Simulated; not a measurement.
## What a change does: geometry relaxation on B2Si

System: B2Si, multiplicity 5.
Method of the first run: UKS r2SCAN-D4/def2-TZVP.

The geometry: r2SCAN-D4/def2-TZVP start. Text and figures count atoms from 1; the logs count them from 0 in places.

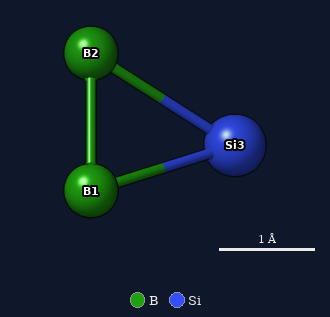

The structure as given in the input (ball-and-stick view, seen at a tilt; atoms are numbered from 1 in the order of the input). Bond lengths as drawn: B–B 1.51 Å and B–Si 1.90 Å.

**Input file, the first run**
```yaml
crystal:
  periodic: [false, false, false]
  atoms:
    - {symbol: B, position_ang: [0.028393, 0.855917, 0.415395]}
    - {symbol: B, position_ang: [-0.645680, 0.085164, -0.694117]}
    - {symbol: Si, position_ang: [0.617287, -0.941081, 0.278721]}
basis:
  gaussian: {orbitals: def2-TZVP}
magnetization: {spin_polarized: true, initial_magnetization: 4}
hamiltonian: {xc: r2scan, dispersion: d4}
scf: {omitted_lower_state_checks: [starts]}
output: {orbitals: {seedname: orbitals}}
relax: {f_tol: 0.02, max_steps: 100}
```

Command:
```bash
dft run in.yaml --threads 4 --pin off --events-out ev --progress --plain --max-ram 3916MiB
```

Hardware: 4 threads of Arm Neoverse N1, 23 GiB of memory available, shared host.

**Output, shortened to warnings, some set-up lines, iterations and results (the first run)**
```
[...]
mean field evaluation 1: about -9214.0896 eV, gradient 2.9e1 eV
mean field evaluation 2: about -9185.6837 eV, gradient 5.9e1 eV
mean field evaluation 4: about -9220.1459 eV, gradient 7.4e0 eV
mean field evaluation 8: about -9220.5637 eV, gradient 1.5e-1 eV
mean field evaluation 16: about -9220.5639 eV, gradient 5.5e-4 eV
mean field evaluation 32: about -9220.5893 eV, gradient 1.5e-5 eV
relax step   1: F+E_penalty+E_count = -9220.60449339 eV  Δ(F+E_penalty+E_count) = +0.000e0 eV  max|allowed force component| = 3.980e0 eV/Å  Δτ_max = 0.0000 Å  (95 SCF iters, …
relax step   2: F+E_penalty+E_count = -9221.02840411 eV  Δ(F+E_penalty+E_count) = -4.239e-1 eV  max|allowed force component| = 2.178e0 eV/Å  Δτ_max = 0.0496 Å  (130 SCF …
mean field evaluation 64: about -9221.2275 eV, gradient 1.2e-3 eV
relax step   3: F+E_penalty+E_count = -9221.24274895 eV  Δ(F+E_penalty+E_count) = -2.143e-1 eV  max|allowed force component| = 1.923e-1 eV/Å  Δτ_max = 0.0756 Å  (46 SCF …
relax step   4: F+E_penalty+E_count = -9221.24531574 eV  Δ(F+E_penalty+E_count) = -2.567e-3 eV  max|allowed force component| = 2.107e-2 eV/Å  Δτ_max = 0.0090 Å  (45 SCF …
relax step   5: F+E_penalty+E_count = -9221.24536313 eV  Δ(F+E_penalty+E_count) = -4.739e-5 eV  max|allowed force component| = 7.807e-4 eV/Å  Δτ_max = 0.0016 Å  (38 SCF …
these checks for a lower state are left out or cut short: starts
590 factors; their error is unknown
mean field -9221.23009957 eV, -338.8739557848 hartree, gradient 1.8e-5 eV, S^2 6.006442; 0 other end points of the search recorded, 0 dependent functions left out
the calculation of the forces begins
reference -9221.23011402 eV, -338.8739563160 hartree; 14, 10 occupied and 85, 89 virtual orbitals, 590 factors
Total energy: -9221.24537759 eV, -338.8745172418 hartree
Atom 0 at     0.081376     0.935643     0.511175 Å, force    -0.000165     0.000495     0.000034 eV/Å
Atom 1 at    -0.713014     0.027316    -0.796377 Å, force    -0.000347     0.000286    -0.000266 eV/Å
Atom 2 at     0.631638    -0.962960     0.285201 Å, force     0.000512    -0.000781     0.000231 eV/Å
Dipole moment:     0.098000    -0.149406     0.044250 e Å
Checks for a lower state left out: starts
```

The second run used a changed input.

**The two runs side by side**

| quantity | the first run | the second run |
| --- | --- | --- |
| outcome | converged | converged |
| total energy (hartree) | −338.874517 | −338.927094 |
| HOMO (eV) | −5.03 | −5.64 |
| LUMO (eV) | −5.35 | −4.93 |
| dipole moment (D) | 0.88 | 0.72 |
| ⟨S²⟩ | 6.006 | 2.128 |
| largest force (eV/Å) | 0.001 | 0.000 |
| basis functions | 99 | 99 |
| wall time (shared host) | 23 s | 14 s |

Which change of the input explains these differences?

The change (lines with − go, lines with + come):
```diff
-magnetization: {spin_polarized: true, initial_magnetization: 4}
+magnetization: {spin_polarized: true, initial_magnetization: 2}
```

With the same method and basis, the second run lies 33.0 kcal/mol lower. The HOMO goes from −5.03 to −5.64 eV. The LUMO goes from −5.35 to −4.93 eV. Where the LUMO lies below the HOMO, the two belong to different spins, or the levels aren't filled from the bottom. The dipole moment goes from 0.88 to 0.72 D. On the same kind of shared host the second run took about 0.61 times as long.

**Output, shortened to warnings, some set-up lines, iterations and results (the second run)**
```
[...]
mean field evaluation 1: about -9214.4200 eV, gradient 3.4e1 eV
mean field evaluation 2: about -9168.6397 eV, gradient 7.4e1 eV
mean field evaluation 4: about -9220.9646 eV, gradient 1.4e1 eV
mean field evaluation 8: about -9222.6245 eV, gradient 7.8e-2 eV
mean field evaluation 16: about -9222.6162 eV, gradient 1.4e-3 eV
relax step   1: F+E_penalty+E_count = -9222.63140259 eV  Δ(F+E_penalty+E_count) = +0.000e0 eV  max|allowed force component| = 1.203e0 eV/Å  Δτ_max = 0.0000 Å  (43 SCF iters, …
mean field evaluation 32: about -9222.6545 eV, gradient 1.4e-5 eV
relax step   2: F+E_penalty+E_count = -9222.66971857 eV  Δ(F+E_penalty+E_count) = -3.832e-2 eV  max|allowed force component| = 4.339e-1 eV/Å  Δτ_max = 0.0178 Å  (45 SCF …
relax step   3: F+E_penalty+E_count = -9222.67585901 eV  Δ(F+E_penalty+E_count) = -6.140e-3 eV  max|allowed force component| = 6.306e-2 eV/Å  Δτ_max = 0.0099 Å  (45 SCF …
relax step   4: F+E_penalty+E_count = -9222.67600561 eV  Δ(F+E_penalty+E_count) = -1.466e-4 eV  max|allowed force component| = 2.948e-2 eV/Å  Δτ_max = 0.0024 Å  (47 SCF …
relax step   5: F+E_penalty+E_count = -9222.67604065 eV  Δ(F+E_penalty+E_count) = -3.504e-5 eV  max|allowed force component| = 2.118e-4 eV/Å  Δτ_max = 0.0008 Å  (37 SCF …
these checks for a lower state are left out or cut short: starts
590 factors; their error is unknown
mean field -9222.66080042 eV, -338.9265330715 hartree, gradient 1.9e-5 eV, S^2 2.128321; 0 other end points of the search recorded, 0 dependent functions left out
the calculation of the forces begins
reference -9222.66081427 eV, -338.9265335805 hartree; 13, 11 occupied and 86, 88 virtual orbitals, 590 factors
Total energy: -9222.67605449 eV, -338.9270936483 hartree
Atom 0 at     0.042546     0.868449     0.437057 Å, force    -0.000133    -0.000135    -0.000212 eV/Å
Atom 1 at    -0.657097     0.068459    -0.714543 Å, force     0.000120     0.000155     0.000206 eV/Å
Atom 2 at     0.614550    -0.936909     0.277485 Å, force     0.000013    -0.000020     0.000006 eV/Å
Dipole moment:     0.079412    -0.121068     0.035857 e Å
Checks for a lower state left out: starts
```
